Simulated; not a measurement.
## Electronic structure of HBr···H$_{5}$NSi in real space

Input

```
crystal:
  periodic: [false, false, false]
  atoms:
    - {symbol: Br, position_ang: [-1.165024, -0.520173, -2.796659]}
    - {symbol: H, position_ang: [-0.273280, -0.209740, -1.628230]}
    - {symbol: Si, position_ang: [-0.246771, 0.045531, 1.140023]}
    - {symbol: N, position_ang: [0.712693, 0.134954, -0.328841]}
    - {symbol: H, position_ang: [-1.333355, 1.041451, 1.001473]}
    - {symbol: H, position_ang: [-0.776624, -1.334545, 1.219954]}
    - {symbol: H, position_ang: [0.540527, 0.342914, 2.366805]}
    - {symbol: H, position_ang: [1.455453, -0.547729, -0.415116]}
    - {symbol: H, position_ang: [1.086382, 1.047336, -0.559307]}
basis:
  gaussian: {orbitals: "def2-TZVPPD.json"}
hamiltonian: {xc: pbe0, dispersion: d4}
output: {orbitals: {seedname: orbitals}}
```

Command:

```sh
dft run in.yaml --threads 4 --pin off --events-out ev --progress --plain --max-ram 9574MiB
```

Geometry: PBE0-D4/def2-TZVP.

The calculation used RKS PBE0-D4/def2-TZVPPD.

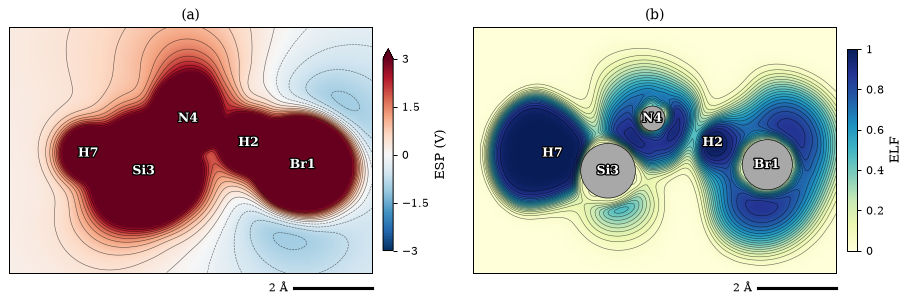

Figure 1. (a) molecular electrostatic potential; (b) ELF on the plane of atoms N4, Si3 and H7. Grey discs cover the atomic cores in the ELF map.

Question: Interpret the plot.

Answer:
- The section cuts through Br, H, Si and N sites.
- N4···H2 (1.67 Å): the ELF climbs to about 0.95 towards the hydrogen, whose own shell it is.
- Si–N (1.76 Å): the ELF peaks at about 0.95 between the atoms; a polar covalent bond.
- Si–H (1.49 Å): the ELF climbs to about 1 towards the hydrogen.
- Br–H (1.50 Å): the ELF climbs to about 1 towards the hydrogen.
- The ELF also peaks beside Br1, away from the bonds: lone-pair regions.
- Outside the dense part of the complex the potential is most negative (−1.1 V) near Br1.

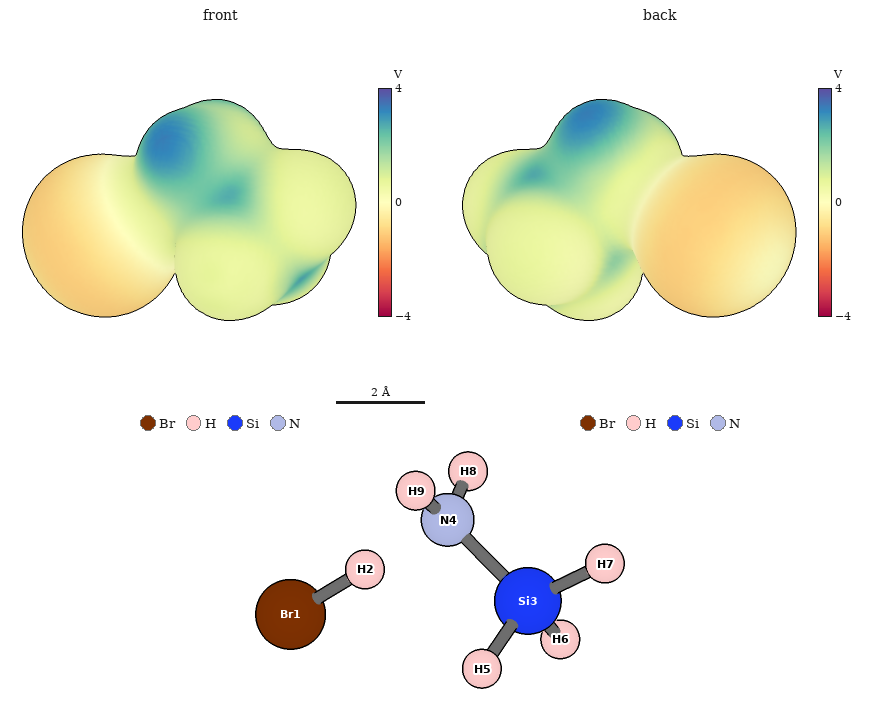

Figure 2. The electrostatic potential painted on the density surface at 0.004 e/bohr³, seen from the front and from behind; red is negative and blue positive. The bare structure is drawn below in the same view.

Question: Where is the surface potential most negative and most positive?

Answer: The most negative region (about −1.0 V) lies over Br1, the most positive (about +3.2 V) over H8 and H9.

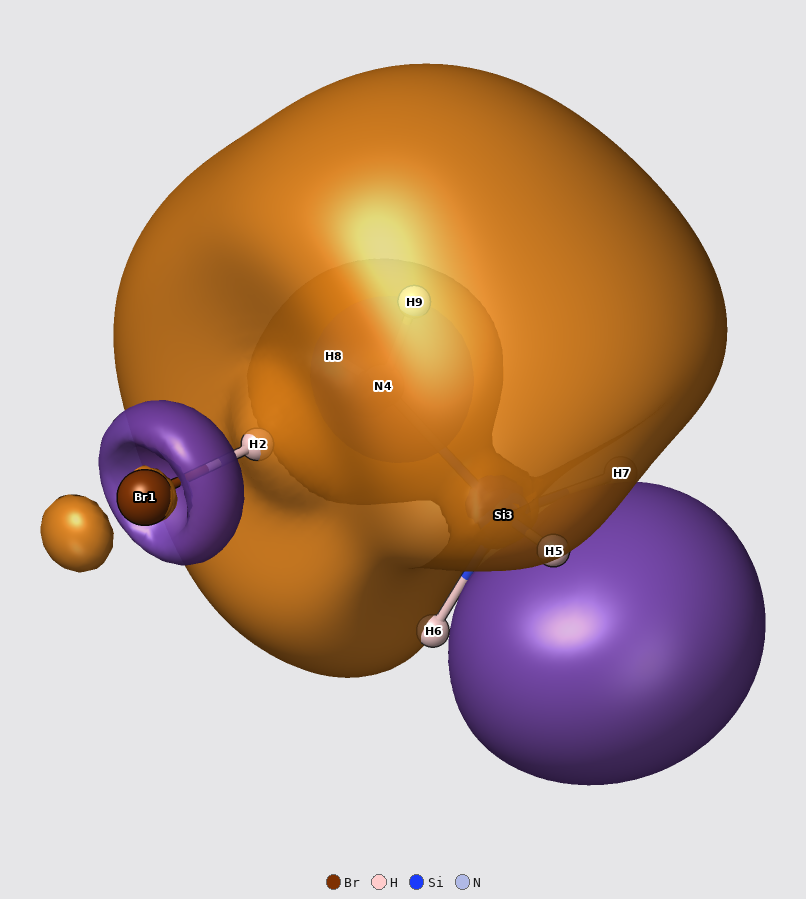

Figure 3. The LUMO at ±0.05 Å⁻³ᐟ² (orange and purple are the two phases), seen at a tilt.

Question: What is the character of this orbital?

Answer: By Hirshfeld shares it lies mainly on Si3 (about 35 %), H8 (about 15 %), H9 (about 15 %) and N4 (about 10 %). Its energy is −0.63 eV.

Cost: the PBE0-D4/def2-TZVPPD run behind this (9 atoms in its input) took 2.6 s on 4 threads of Intel Xeon 6975P-C. The host was shared, so the time is rough. The program was a development build.
